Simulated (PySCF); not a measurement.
**Excited-state calculation, with input and output: C3H5N**

The run: excited-state calculation of C3H5N (propargylamine). Method and program: TDDFT PBE0/def2-SVPD, vertical, gas phase, core orbitals frozen in the response (PySCF 2.14.0).

The geometry comes from this level: GFN2-xTB, MD frame at 625 fs, 300 K. It belongs to a series of runs on one base structure; here: MD frame at 625 fs, 300 K.

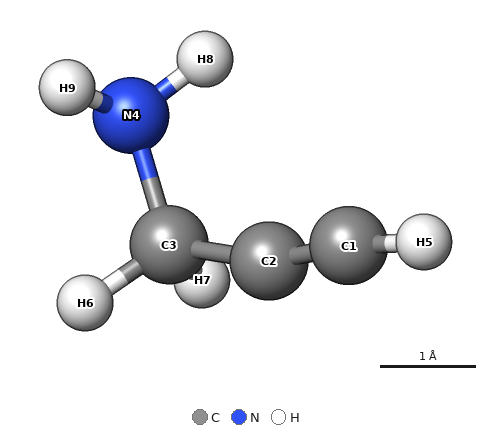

The structure (ball-and-stick view, seen at a tilt; atoms are numbered from 1 in the order of the input).

### Results in brief

| quantity | value |
| --- | --- |
| outcome | converged |
| total energy | −171.666084 hartree |
| HOMO | −7.07 eV |
| LUMO | 0.60 eV |
| dipole moment | 0.68 D |
| mean polarisability | 44.11 a.u. |
| lowest excitation | 6.17 eV |
| hardware | 1 CPU thread, shared host |
| wall time | 14 s |
| peak memory | 0.53 GiB |

### Input file
```
{"job": {"kind": "uv", "xc": "PBE0", "basis": "def2-SVPD", "nstates": 5, "ntriplets": 0}, "charge": 0, "multiplicity": 1}
C      1.296100    -0.756800     0.140800
C      0.110400    -0.800000    -0.124200
C     -1.283200    -0.499300    -0.317600
N     -1.618400     0.873700    -0.092100
H      2.316200    -0.808300     0.246800
H     -1.945400    -1.137400     0.283800
H     -1.568400    -0.730700    -1.364200
H     -0.926300     1.462500    -0.456200
H     -1.773100     1.068100     0.886100
```

The first line tells a small driver script what to run in PySCF; the rest is the geometry in Å.

Command:
```bash
OMP_NUM_THREADS=1 python <driver script> task.json out
```

### Output
```
coarse grid: 7424 points
cycle   1  E = -171.6082806560  dE =  4.491e-01  |g| = 3.756e-01  |ddm| = 6.172e+00
cycle   2  E = -171.6071323084  dE =  1.148e-03  |g| = 3.968e-01  |ddm| = 2.615e+00
cycle   3  E = -171.6429441095  dE = -3.581e-02  |g| = 6.610e-02  |ddm| = 1.252e+00
cycle   4  E = -171.6436931841  dE = -7.491e-04  |g| = 3.334e-02  |ddm| = 1.373e-01
cycle   5  E = -171.6439272270  dE = -2.340e-04  |g| = 1.421e-02  |ddm| = 5.766e-02
cycle   6  E = -171.6439767007  dE = -4.947e-05  |g| = 2.249e-03  |ddm| = 2.187e-02
cycle   7  E = -171.6439780842  dE = -1.384e-06  |g| = 2.915e-04  |ddm| = 6.647e-03
final grid: 71480 points
cycle   8  E = -171.6660766100  dE = -1.681e-05  |g| = 5.477e-03  |ddm| = 9.078e-02
cycle   9  E = -171.6660742911  dE =  2.319e-06  |g| = 6.455e-03  |ddm| = 2.781e-02
cycle  10  E = -171.6660837942  dE = -9.503e-06  |g| = 1.111e-03  |ddm| = 1.388e-02
cycle  11  E = -171.6660840865  dE = -2.923e-07  |g| = 3.347e-04  |ddm| = 1.868e-03
cycle  12  E = -171.6660841132  dE = -2.667e-08  |g| = 9.543e-05  |ddm| = 5.492e-04
cycle  13  E = -171.6660841153  dE = -2.140e-09  |g| = 1.315e-05  |ddm| = 1.891e-04
cycle  14  E = -171.6660841154  dE = -3.831e-11  |g| = 3.740e-06  |ddm| = 4.768e-05
```

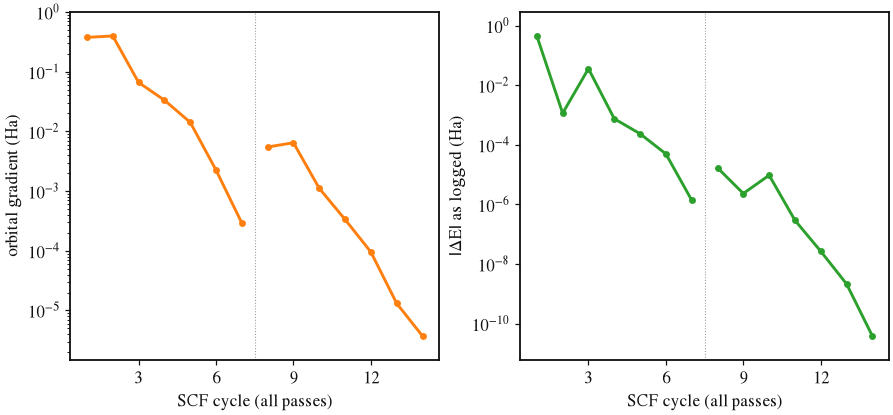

Convergence of the self-consistent field: orbital gradient and size of the energy change against the SCF cycle. The dotted line marks the change from a coarse to the final integration grid. The first 7 cycles use a coarse grid, the final grid takes over at cycle 8, and the field converges after 14 cycles in all.

```
converged SCF energy = -171.6660841154

Static polarisability (au): isotropic 44.114, principal 34.788 38.898 58.655

Singlet excitations
state   eV       nm        f      main configurations
  1   6.1725    200.9   0.01441   H->L 0.45, H-1->L 0.35
  2   6.3742    194.5   0.04206   H->L+1 0.42, H->L 0.32, H-1->L 0.11
  3   6.4652    191.8   0.00111   H-1->L 0.39, H->L+1 0.32, H->L+2 0.08
  4   6.5763    188.5   0.00462   H->L+2 0.63, H->L+1 0.16
  5   7.0369    176.2   0.02914   H-2->L 0.51, H-1->L+2 0.24, H->L 0.09
```

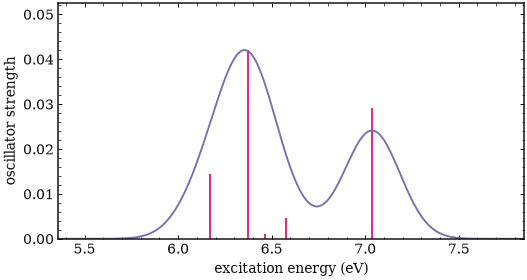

Computed excitations as sticks (degenerate states added up, dark ones marked on the axis), with a Gaussian envelope of 0.35 eV full width at half maximum, scaled to the tallest. Of the 5 states the lowest lies at 6.17 eV (f = 0.014); the strongest line is at 6.37 eV, or 195 nm (f = 0.042).

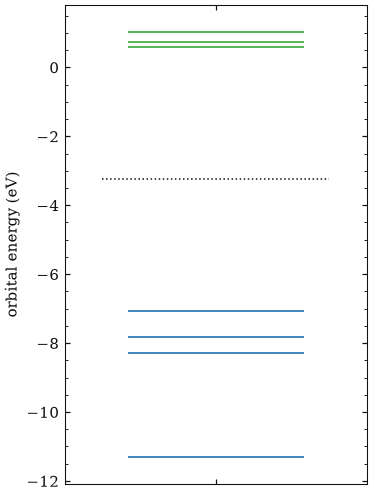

Orbital energies near the frontier; the dotted line parts filled from empty levels, and levels within 0.02 eV of each other stand side by side. Highest filled −7.07 eV, lowest empty 0.60 eV, 7.67 eV apart.

Hardware used: one thread of Intel Xeon at 2.5 GHz. The machine was shared with other jobs.
